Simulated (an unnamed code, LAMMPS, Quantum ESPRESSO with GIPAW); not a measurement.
# Melt-quench, DFT and GIPAW on a model aluminophosphate glass, part 2 of 3

LAMMPS, the unnamed code and Quantum ESPRESSO with GIPAW; PBEsol.

So far: Making the glass; Relaxation by DFT.

## 2. Relaxation by DFT (continued)

Level of this step: DFT, PBEsol, plane waves, PAW, scalar-relativistic, relaxation; PAW set soft_1 (unnamed code).

Step by step (22 of 46):

```tsv
step	energy less that of the first step (eV)	largest force component (eV/Å)	pressure (GPa)	volume (Å³)
1	0.0000	2.3019	0.64	645.86
3	-2.6379	1.2934	0.84	625.82
5	-3.2428	0.7993	0.05	625.59
7	-3.4241	0.5517	-0.04	626.52
10	-3.5243	0.2769	0.05	623.98
12	-3.5562	0.0936	-0.12	625.85
14	-3.5595	0.1452	-0.02	626.05
16	-3.5654	0.0490	0.01	625.69
18	-3.5503	0.3742	-0.42	625.68
20	-3.5864	0.1410	0.01	626.72
22	-3.5934	0.1075	-0.03	627.76
25	-3.7022	0.3744	-0.39	632.43
27	-3.7772	0.1537	0.14	630.38
29	-3.8312	0.2050	-0.20	627.52
31	-3.8603	0.1721	-0.15	626.68
33	-3.9759	0.2876	-0.09	623.51
35	-3.9998	0.1282	-0.07	623.63
37	-4.0065	0.1130	-0.13	624.42
40	-4.0246	0.0316	-0.01	623.15
42	-4.0689	0.1886	0.10	624.68
44	-4.0935	0.0827	-0.02	625.58
46*	-4.1036	0.0291	0.01	625.43
```

Relaxation steps marked * repeat the geometry before them on a plane-wave basis chosen anew for their cell, so energy and pressure can jump there. Other such steps can lie between the rows shown. Relaxation steps 10, 18, 26, 30, 34, 37, 42 were tried and not accepted.

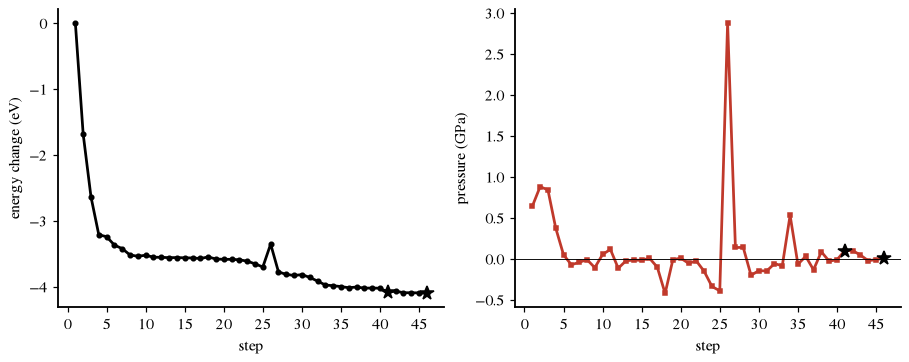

Energy and pressure along the relaxation. Stars mark steps on a basis chosen anew.

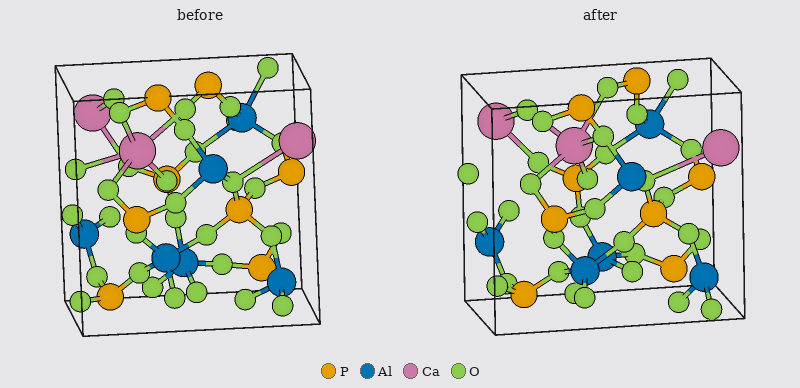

The structure before and after the relaxation, drawn at the same scale. Bonds to atoms that aren't drawn are left out.

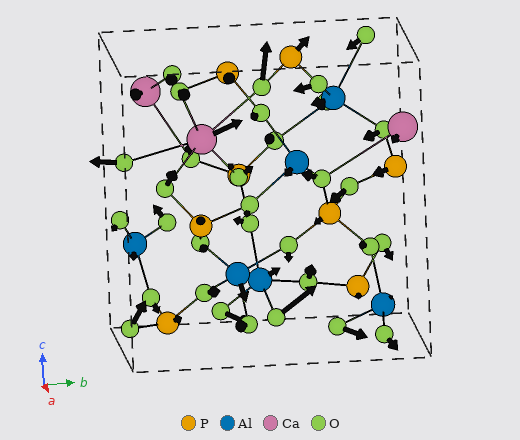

Displacements in the relaxation, exaggerated, measured against the changing cell; the longest in the cell stands for 1.12 Å.

```tsv
cell as run	before	after	change
a (Å)	8.644	8.350	-3.4 %
b (Å)	8.644	9.084	+5.1 %
c (Å)	8.644	8.303	-3.9 %
α (°)	90.00	87.23	-3.1 %
β (°)	90.00	90.28	+0.3 %
γ (°)	90.00	83.82	-6.9 %
volume (Å³/atom)	13.18	12.76	-3.2 %
```

The atoms that moved most (Å, as changes of fractional coordinates times the final cell):

```tsv
atom	dx	dy	dz	length
O28	1.112	0.044	0.077	1.116
O27	-0.011	0.891	0.639	1.097
O39	0.100	0.144	0.986	1.001
Ca16	-0.001	0.757	0.312	0.818
O19	0.504	0.537	-0.217	0.768
O35	0.261	0.316	0.592	0.720
O44	-0.192	-0.678	0.031	0.705
O21	-0.176	0.602	-0.280	0.687
```

## 3. Electric field gradients

Quadrupolar couplings follow from the ground-state density, with its shape near the nuclei restored by PAW, so they come from a single point.

This step: DFT, PBEsol, plane waves, PAW, scalar-relativistic, field gradients; PAW set soft_1, on the relaxed atoms.

File input.yaml:

```yaml
crystal:
  lattice:
    - [8.33677802, 0.46942982, -0.02625533]
    - [0.46942982, 9.06975463, 0.21051211]
    - [-0.02625533, 0.21051211, 8.30071586]
  atoms:
    - { symbol: P, position: [0.45379318, 0.90224314, 0.55204736] }
    - { symbol: P, position: [0.51987112, 0.1749158, 0.0942593] }
[... 41 atom lines left out ...]
    - { symbol: O, position: [0.58488294, -0.04879745, 0.65466104] }
    - { symbol: O, position: [0.94667669, 0.45096513, 0.83836234] }
    - { symbol: O, position: [0.08137555, 0.17260117, 0.39816168] }
    - { symbol: O, position: [0.21913202, 0.54688994, 0.64485435] }
    - { symbol: O, position: [0.40163773, 0.00700018, 0.40843779] }
    - { symbol: O, position: [0.68257188, 0.55924568, 0.32335789] }
  symmetry: { detect: false }
kpoints:
  mp_grid: { grid: [2, 2, 2] }
scf:
  occupations: { method: fixed }
hamiltonian:
  xc: pbesol
  pseudopotentials:
    kind: paw
    frozen_core: stored
    paw: { folder: soft_1 }
    xc_functional: pbe
output:
  forces: true
  stress: true
  efg: { quadrupole_moments_barn: { Al: 0.1466, Ca: -0.0408, O: -0.02558 } }
  write_density: true
  write_potential: true
  elf: true
  volumetric_format: npy
```

The run is started by

```bash
> dft run input.yaml --threads 4 --pin off --max-ram 14336MiB --backend cpu --events-out ev --progress --plain --runs-dir out
```

Numbers of over 12 decimals in the logs are rounded to 6 here.

The log of the run:

```text
[... set-up, SCF cycles and energies left out ...]
--- PAW observables at the nuclei: V_zz in 10²¹ V/m², potentials from the cell's mean, atoms counted from 1 ---
  atom   1  P  V_zz =    +4.499377   η = 0.9640   by run symmetry: not_imposed
            electrostatic potential = -1487.804905 V   contact ρ = none
  atom   2  P  V_zz =    +2.149206   η = 0.7681   by run symmetry: not_imposed
            electrostatic potential = -1488.344809 V   contact ρ = none
  atom   3  P  V_zz =    +4.274398   η = 0.8782   by run symmetry: not_imposed
            electrostatic potential = -1488.970963 V   contact ρ = none
  atom   4  P  V_zz =    +1.544688   η = 0.2306   by run symmetry: not_imposed
            electrostatic potential = -1487.851538 V   contact ρ = none
  atom   5  P  V_zz =    -1.581221   η = 0.7465   by run symmetry: not_imposed
            electrostatic potential = -1488.701691 V   contact ρ = none
  atom   6  P  V_zz =    -1.442566   η = 0.4585   by run symmetry: not_imposed
            electrostatic potential = -1488.236336 V   contact ρ = none
  atom   7  P  V_zz =    -3.059771   η = 0.2225   by run symmetry: not_imposed
            electrostatic potential = -1488.653421 V   contact ρ = none
  atom   8  P  V_zz =    +4.071671   η = 0.5160   by run symmetry: not_imposed
            electrostatic potential = -1487.494862 V   contact ρ = none
  atom   9  Al V_zz =    +1.087985   η = 0.6259   by run symmetry: not_imposed   C_q = +3.8567 MHz
            electrostatic potential = -1226.365351 V   contact ρ = none
  atom  10  Al V_zz =    +2.205438   η = 0.8585   by run symmetry: not_imposed   C_q = +7.8178 MHz
            electrostatic potential = -1226.386742 V   contact ρ = none
  atom  11  Al V_zz =    +0.678477   η = 0.1016   by run symmetry: not_imposed   C_q = +2.4050 MHz
            electrostatic potential = -1226.129507 V   contact ρ = none
  atom  12  Al V_zz =    -3.682329   η = 0.2424   by run symmetry: not_imposed   C_q = -13.0530 MHz
            electrostatic potential = -1226.394630 V   contact ρ = none
  atom  13  Al V_zz =    -4.209192   η = 0.3299   by run symmetry: not_imposed   C_q = -14.9206 MHz
            electrostatic potential = -1226.105637 V   contact ρ = none
  atom  14  Al V_zz =    -2.428207   η = 0.8740   by run symmetry: not_imposed   C_q = -8.6074 MHz
            electrostatic potential = -1225.909519 V   contact ρ = none
  atom  15  Ca V_zz =    -6.079788   η = 0.6650   by run symmetry: not_imposed   C_q = +5.9980 MHz
            electrostatic potential = -2212.170211 V   contact ρ = none
  atom  16  Ca V_zz =    -3.548726   η = 0.3114   by run symmetry: not_imposed   C_q = +3.5010 MHz
            electrostatic potential = -2212.368968 V   contact ρ = none
  atom  17  Ca V_zz =    -2.686704   η = 0.7249   by run symmetry: not_imposed   C_q = +2.6505 MHz
            electrostatic potential = -2212.716069 V   contact ρ = none
  atom  18  O  V_zz =    +7.984102   η = 0.3859   by run symmetry: not_imposed   C_q = -4.9383 MHz
            electrostatic potential = -619.713930 V   contact ρ = none
  atom  19  O  V_zz =   +10.449365   η = 0.3082   by run symmetry: not_imposed   C_q = -6.4632 MHz
            electrostatic potential = -619.491373 V   contact ρ = none
  atom  20  O  V_zz =    +9.645005   η = 0.4017   by run symmetry: not_imposed   C_q = -5.9656 MHz
            electrostatic potential = -618.837268 V   contact ρ = none
  atom  21  O  V_zz =   +10.559843   η = 0.2712   by run symmetry: not_imposed   C_q = -6.5315 MHz
            electrostatic potential = -619.063642 V   contact ρ = none
  atom  22  O  V_zz =    +9.902103   η = 0.1549   by run symmetry: not_imposed   C_q = -6.1247 MHz
            electrostatic potential = -620.489707 V   contact ρ = none
  atom  23  O  V_zz =   +10.457908   η = 0.2705   by run symmetry: not_imposed   C_q = -6.4684 MHz
            electrostatic potential = -619.335229 V   contact ρ = none
  atom  24  O  V_zz =   +10.325015   η = 0.1860   by run symmetry: not_imposed   C_q = -6.3862 MHz
            electrostatic potential = -619.541617 V   contact ρ = none
  atom  25  O  V_zz =   +10.814054   η = 0.0603   by run symmetry: not_imposed   C_q = -6.6887 MHz
[...]
atom  26  O  V_zz =    +9.700073   η = 0.2285   by run symmetry: not_imposed   C_q = -5.9997 MHz
[...]
atom  27  O  V_zz =   +10.188938   η = 0.2975   by run symmetry: not_imposed   C_q = -6.3021 MHz
[...]
atom  28  O  V_zz =    +8.501762   η = 0.1986   by run symmetry: not_imposed   C_q = -5.2585 MHz
[...]
atom  29  O  V_zz =    +9.708932   η = 0.6223   by run symmetry: not_imposed   C_q = -6.0052 MHz
[...]
atom  30  O  V_zz =   +10.213230   η = 0.4300   by run symmetry: not_imposed   C_q = -6.3171 MHz
[...]
atom  31  O  V_zz =   +10.489930   η = 0.3791   by run symmetry: not_imposed   C_q = -6.4882 MHz
[...]
atom  32  O  V_zz =    +9.067430   η = 0.1796   by run symmetry: not_imposed   C_q = -5.6084 MHz
[...]
atom  33  O  V_zz =    +8.763382   η = 0.0703   by run symmetry: not_imposed   C_q = -5.4203 MHz
[...]
atom  34  O  V_zz =   +13.491735   η = 0.5196   by run symmetry: not_imposed   C_q = -8.3449 MHz
[...]
atom  35  O  V_zz =   +10.384436   η = 0.1658   by run symmetry: not_imposed   C_q = -6.4230 MHz
[...]
atom  36  O  V_zz =    -2.770972   η = 0.5328   by run symmetry: not_imposed   C_q = +1.7139 MHz
[...]
atom  37  O  V_zz =    +8.992047   η = 0.4890   by run symmetry: not_imposed   C_q = -5.5618 MHz
[...]
atom  38  O  V_zz =    +9.182027   η = 0.7192   by run symmetry: not_imposed   C_q = -5.6793 MHz
[...]
atom  39  O  V_zz =    +9.153201   η = 0.6352   by run symmetry: not_imposed   C_q = -5.6615 MHz
[...]
atom  40  O  V_zz =    +9.394707   η = 0.5850   by run symmetry: not_imposed   C_q = -5.8108 MHz
[...]
atom  41  O  V_zz =    +9.714706   η = 0.5010   by run symmetry: not_imposed   C_q = -6.0088 MHz
[...]
atom  42  O  V_zz =   +11.478533   η = 0.1953   by run symmetry: not_imposed   C_q = -7.0997 MHz
            electrostatic potential = -620.008818 V   contact ρ = none
  atom  43  O  V_zz =   +11.937157   η = 0.1722   by run symmetry: not_imposed   C_q = -7.3834 MHz
            electrostatic potential = -619.741745 V   contact ρ = none
  atom  44  O  V_zz =    +8.527918   η = 0.3112   by run symmetry: not_imposed   C_q = -5.2747 MHz
            electrostatic potential = -619.623280 V   contact ρ = none
  atom  45  O  V_zz =   +10.350790   η = 0.5184   by run symmetry: not_imposed   C_q = -6.4022 MHz
            electrostatic potential = -619.487955 V   contact ρ = none
  atom  46  O  V_zz =   +12.393881   η = 0.1786   by run symmetry: not_imposed   C_q = -7.6659 MHz
            electrostatic potential = -619.633754 V   contact ρ = none
  atom  47  O  V_zz =    +9.253674   η = 0.6622   by run symmetry: not_imposed   C_q = -5.7236 MHz
            electrostatic potential = -619.274174 V   contact ρ = none
  atom  48  O  V_zz =   +10.494992   η = 0.0740   by run symmetry: not_imposed   C_q = -6.4914 MHz
            electrostatic potential = -619.185000 V   contact ρ = none
  atom  49  O  V_zz =   +11.286830   η = 0.1233   by run symmetry: not_imposed   C_q = -6.9811 MHz
            electrostatic potential = -619.219296 V   contact ρ = none
--- Band table (eV; the first three rows and the last of 8) ---
[...]
```

It took 44 s on 4 threads of Arm Neoverse V1, shared host; peak memory 2.6 GiB; 2.9 min of CPU time.

The largest coupling is 14.9 MHz, on Al13 (Al[5]).

## 4. The SCF step for GIPAW

The magnetic response is built on the occupied wave functions of its own program, converged tightly since errors pass straight into the currents. One k-point at (¼, ¼, ¼) stands for the zone, which converges faster than Γ at the same cost.

A patched development version of Quantum ESPRESSO. The PAW files were made with ld1.x from the pslibrary 1.0.0 recipes, with GIPAW reconstruction switched on.

File scf.in:

```
&control
  calculation = 'scf'
  prefix = 'x'
  outdir = './tmp/'
  pseudo_dir = './'
/
&system
  ibrav = 0
  nat = 49
  ntyp = 4
  ecutwfc = 50
  ecutrho = 330
  nbnd = 140
  nosym = .true.
/
&electrons
  conv_thr = 1.0d-09
  mixing_beta = 0.7
  electron_maxstep = 100
/
ATOMIC_SPECIES
  P 30.974 P.pbesol-n-kjpaw_psl.1.0.0-gipaw.UPF
  Al 26.982 Al.pbesol-n-kjpaw_psl.1.0.0-gipaw.UPF
  Ca 40.078 Ca.pbesol-spn-kjpaw_psl.1.0.0-gipaw.UPF
  O 15.999 O.pbesol-n-kjpaw_psl.1.0.0-gipaw.UPF
CELL_PARAMETERS angstrom
  8.33677802 0.46942982 -0.02625533
  0.46942982 9.06975463 0.21051211
  -0.02625533 0.21051211 8.30071586
ATOMIC_POSITIONS crystal
  P 0.45379318 0.90224314 0.55204736
  P 0.51987112 0.17491580 0.09425930
  P 0.32898727 0.41460418 0.56120141
  P 0.08433049 0.82936249 0.09424194
  P 0.93492311 0.25184389 0.48494226
  P 0.52087114 0.63991302 1.00472687
  P 1.02961574 0.35530555 0.98335318
  P 0.69093004 0.67824727 0.44089146
  Al 0.72002351 0.39699444 0.21245203
  Al 0.24258921 0.52333910 0.19291738
  Al 0.72880436 0.87192559 0.15112292
  Al 0.99112039 0.55694099 0.65858796
  Al 0.23291385 0.72308022 0.76409236
  Al 0.23081134 0.07509610 0.29056372
  Ca 0.84534079 0.93335370 0.73664850
  Ca 0.68730357 0.36532407 0.76382386
  Ca 0.29266344 0.10066566 0.83180007
  O 0.53894124 0.19723604 0.91089452
  O 0.18850995 0.41931937 0.03079598
  O 0.76699621 0.80835068 0.35387121
  O 0.60174612 0.78414322 0.02737051
  O 0.78435646 0.26649203 0.37691435
  O 0.08457855 0.67261722 0.17210123
  O 0.43033394 0.64955364 0.84301632
  O 0.12962090 0.93102408 0.22360255
  O 0.77473363 0.63409030 0.60187111
  O 0.40450293 0.62414699 0.14510432
  O 1.06398240 0.19500336 0.94063199
  O 0.90633876 0.87854195 0.03517159
  O 0.34655034 0.12722924 0.11946990
  O 0.91391466 0.37055426 0.12516711
  O 0.28685006 0.26877246 0.63583411
  O 0.50387476 0.43825572 0.58322624
  O 0.50940933 0.74314276 0.47988714
  O 0.64824299 0.05324249 0.15987132
  O 0.02243548 0.73827997 0.72076526
  O 0.89349241 0.16340332 0.64038040
  O 0.53470798 0.31359558 0.18658405
  O 0.65145532 0.50658537 1.00513945
  O 0.30025068 0.88045539 0.64996957
  O 0.19373289 0.84302332 0.94645558
  O 0.97126780 0.40968155 0.52378669
  O 0.27429686 0.43484982 0.38089883
  O 0.58488294 -0.04879745 0.65466104
  O 0.94667669 0.45096513 0.83836234
  O 0.08137555 0.17260117 0.39816168
  O 0.21913202 0.54688994 0.64485435
  O 0.40163773 0.00700018 0.40843779
  O 0.68257188 0.55924568 0.32335789
K_POINTS crystal
  1
  0.25 0.25 0.25 1
```

The run is started by

```bash
> mpirun -np 4 pw.x -in scf.in > scf.out
```

The log of the run:

```text
bravais-lattice index     =            0
     lattice parameter (alat)  =      15.7793  a.u.
     unit-cell volume          =    4220.5978 (a.u.)^3
     number of atoms/cell      =           49
     number of atomic types    =            4
     number of electrons       =       280.00
     number of Kohn-Sham states=          140
     kinetic-energy cutoff     =      50.0000  Ry
     charge density cutoff     =     330.0000  Ry
     scf convergence threshold =      1.0E-09
     mixing beta               =       0.7000
     number of iterations used =            8  plain     mixing
     Exchange-correlation= SLA-PW-PSX-PSC
                           (   1   4  10   8   0   0   0)
[...]
P                 5.00    30.97400     P ( 1.00)
     Al                3.00    26.98200     Al( 1.00)
     Ca               10.00    40.07800     Ca( 1.00)
     O                 6.00    15.99900     O ( 1.00)

     No symmetry found
[...]
number of k points=     1
[...]
Dense  grid:   427335 G-vectors     FFT dimensions: (  96, 100,  96)

     Smooth grid:   201619 G-vectors     FFT dimensions: (  72,  80,  72)

     Check: negative core charge=   -0.000003

     Initial potential from superposition of free atoms

     starting charge     279.9718, renormalised to     280.0000
     Starting wfcs are  208 randomized atomic wfcs

     Self-consistent Calculation

     iteration #  1     ecut=    50.00 Ry     beta= 0.70
     Davidson diagonalization with overlap
     ethr =  1.00E-02,  avg # of iterations =  2.0

     total energy              =   -2371.88006125 Ry
     estimated scf accuracy    <      15.87001918 Ry

     iteration #  2     ecut=    50.00 Ry     beta= 0.70
     Davidson diagonalization with overlap
     ethr =  5.67E-03,  avg # of iterations =  7.0

     total energy              =   -2381.98030733 Ry
     estimated scf accuracy    <       4.01460335 Ry

     iteration #  3     ecut=    50.00 Ry     beta= 0.70
     Davidson diagonalization with overlap
     ethr =  1.43E-03,  avg # of iterations =  5.0

     total energy              =   -2383.23557753 Ry
     estimated scf accuracy    <       2.38864597 Ry

     iteration #  4     ecut=    50.00 Ry     beta= 0.70
     Davidson diagonalization with overlap
     ethr =  8.53E-04,  avg # of iterations =  2.0

     total energy              =   -2382.66643472 Ry
     estimated scf accuracy    <       1.06039828 Ry

     iteration #  5     ecut=    50.00 Ry     beta= 0.70
     Davidson diagonalization with overlap
     ethr =  3.79E-04,  avg # of iterations =  5.0

     total energy              =   -2383.30995367 Ry
     estimated scf accuracy    <       0.27256933 Ry

     iteration #  6     ecut=    50.00 Ry     beta= 0.70
     Davidson diagonalization with overlap
     ethr =  9.73E-05,  avg # of iterations =  5.0

     total energy              =   -2383.23505349 Ry
     estimated scf accuracy    <       0.19580841 Ry

[...]
total energy              =   -2383.31889201 Ry
[...]
iteration # 32     ecut=    50.00 Ry     beta= 0.70
     Davidson diagonalization with overlap
     ethr =  5.02E-12,  avg # of iterations =  1.0

     total energy              =   -2383.31889200 Ry
     estimated scf accuracy    <       0.00000001 Ry

     iteration # 33     ecut=    50.00 Ry     beta= 0.70
     Davidson diagonalization with overlap
     ethr =  4.42E-12,  avg # of iterations =  2.0

     total energy              =   -2383.31889200 Ry
     estimated scf accuracy    <          2.7E-09 Ry

     iteration # 34     ecut=    50.00 Ry     beta= 0.70
     Davidson diagonalization with overlap
     ethr =  9.78E-13,  avg # of iterations =  7.0

     End of self-consistent calculation
     [one-electron energies left out]

!    total energy              =   -2383.31889200 Ry
     total all-electron energy =    -17255.504322 Ry
     estimated scf accuracy    <          3.1E-10 Ry

     The total energy is the sum of the following terms:
     one-electron contribution =    -651.01848751 Ry
     hartree contribution      =     480.82100760 Ry
     xc contribution           =    -327.69517603 Ry
     ewald contribution        =    -888.08759099 Ry
     one-center paw contrib.   =    -997.33864508 Ry

     convergence has been achieved in  34 iterations
[...]
JOB DONE.
```

[end of part 2 of 3]

[Banner, clock, file and message-heading lines were taken out of the pw.x and gipaw.x logs.]

[Logs are printed without paths, hosts, clocks, repeated set-up lines and the standing remarks that a program may print on its own settings, such as how far it seeks lower states.]

[Hosts, paths, dates, database ids (printed as entryN), source tags and the programs' standing remarks are cut or masked in the printed files.]

[Where a shifted k mesh is named, it is that of the shielding runs; field gradients and relaxations by the unnamed code can have run on the unshifted mesh.]

[This study's Quantum ESPRESSO runs used a patched development version (8.0dev).]
